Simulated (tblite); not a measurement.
# Frequency calculation, with input and output: SnB₅N₆H₁₁O₃

- system: SnB₅N₆H₁₁O₃, SMILES [OH][Sn]([OH])([OH])[NH]N1BNB2NBNBN2B1
- method: GFN2-xTB harmonic vibrations, gas phase (tblite 0.8.0)

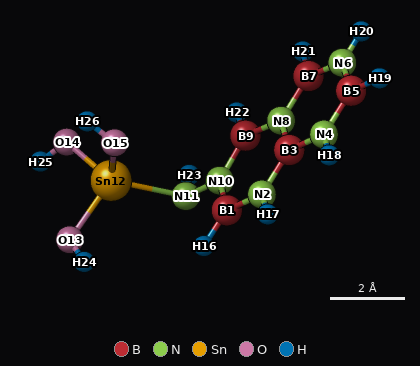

Figure 1. The structure (ball-and-stick view, seen at a tilt; atoms are numbered from 1 in the order of the input). Sticks mark near contacts.

### The input
```
{"job": {"kind": "ir", "xc": "GFN2-xTB", "basis": "xTB"}, "charge": 0, "multiplicity": 1}
B     -0.108516     1.383943    -1.002328
N      1.280782     1.231980    -0.935193
B      1.943313     0.565229     0.146236
N      3.357581     0.404434     0.169989
B      4.029614    -0.253311     1.224722
N      3.220734    -0.747240     2.282588
B      1.815485    -0.621957     2.322491
N      1.150686     0.048813     1.236452
B     -0.262016     0.180412     1.190616
N     -0.872170     0.872124     0.102121
N     -2.231301     1.026114     0.047906
Sn    -3.204929    -0.408818    -1.258822
O     -4.085855     0.385719    -2.878641
O     -4.684574    -1.580711    -0.552115
O     -1.773541    -1.653653    -1.936654
H     -0.657784     1.905317    -1.894364
H      1.844205     1.577186    -1.697291
H      3.895790     0.768029    -0.601771
H      5.195482    -0.380449     1.227664
H      3.676671    -1.219488     3.048135
H      1.202776    -1.049293     3.225523
H     -0.952423    -0.250447     2.037476
H     -2.614972     0.765492     0.961043
H     -3.500789     0.940751    -3.394167
H     -5.531489    -1.369271    -0.944408
H     -2.132760    -2.520905    -2.127210
```

The first line tells a small driver script what to run in tblite; the rest is the geometry in Å.

Launch command:
```bash
OMP_NUM_THREADS=1 python <driver script> task.json out
```

### Output
```
mode    cm-1     km/mol
  1      17.1      0.19
  2      24.5      0.10
  3      38.3      0.55
  4      64.3      1.14
  5      70.0      5.52
  6      93.3     16.71
  7     109.6      9.28
  8     120.2     53.40
  9     127.3      1.28
 10     137.2     13.85
 11     149.3     57.64
 12     178.4     40.87
 13     230.0      8.80
 14     237.0     51.28
 15     261.6    154.79
 16     265.7      2.39
 17     283.3    186.20
 18     331.5      0.16
 19     336.1    118.29
 20     365.2     12.88
 21     399.3     11.46
 22     417.2     52.08
 23     433.5     23.37
 24     440.7    147.14
 25     442.7    131.57
 26     482.2     55.81
 27     517.0      1.96
 28     608.9     44.04
 29     625.5      9.43
 30     667.7      0.07
 31     688.5      5.61
 32     698.0      4.48
 33     715.1     29.25
 34     756.5      0.33
 35     758.6     83.66
 36     765.4     45.38
 37     779.7     84.65
 38     782.7    185.31
 39     790.3     90.85
 40     794.9      0.42
 41     818.7    403.19
 42     848.7    102.52
 43     890.8      9.76
 44     956.6      6.63
 45     979.5     11.10
 46    1005.7      0.99
 47    1045.9      7.51
 48    1072.8     15.93
 49    1112.1      8.20
 50    1126.7     71.79
 51    1162.9      3.63
 52    1203.1    345.26
 53    1217.0     28.27
 54    1250.5     32.13
 55    1267.8     65.39
 56    1300.2    115.23
 57    1311.2      6.84
 58    1356.3    443.68
 59    1383.7    584.64
 60    1397.6    203.32
 61    1426.6   2023.94
 62    2587.8     92.41
 63    2607.3    305.79
 64    2617.2    226.32
 65    2629.2    100.18
 66    3218.9     19.36
 67    3457.4      1.08
 68    3459.4      2.74
 69    3464.2      0.72
 70    3629.6     48.08
 71    3639.4     29.89
 72    3644.0     88.00
```

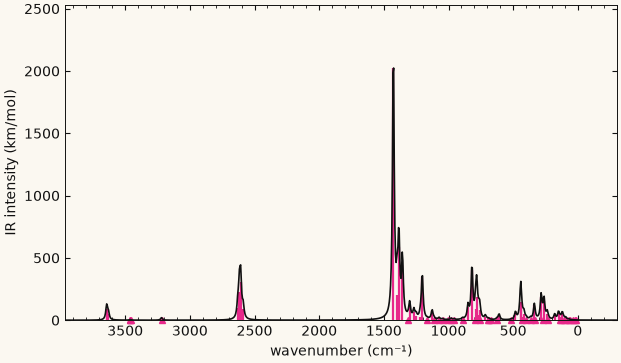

Figure 2. Harmonic infrared spectrum, unscaled: sticks (degenerate modes added up, dark ones marked on the axis) with a Lorentzian envelope of 16 cm⁻¹ full width, scaled to the tallest stick. 72 modes from 17 to 3644 cm⁻¹, none imaginary. The strongest line is at 1427 cm⁻¹ (2024 km/mol).

### Summary

```tsv
quantity	value
outcome	converged
hardware	1 CPU thread, shared host
wall time	3.3 s
peak memory	0.18 GiB
```

Hardware: one thread of Intel Xeon Platinum 8488C. The machine was shared with other jobs.
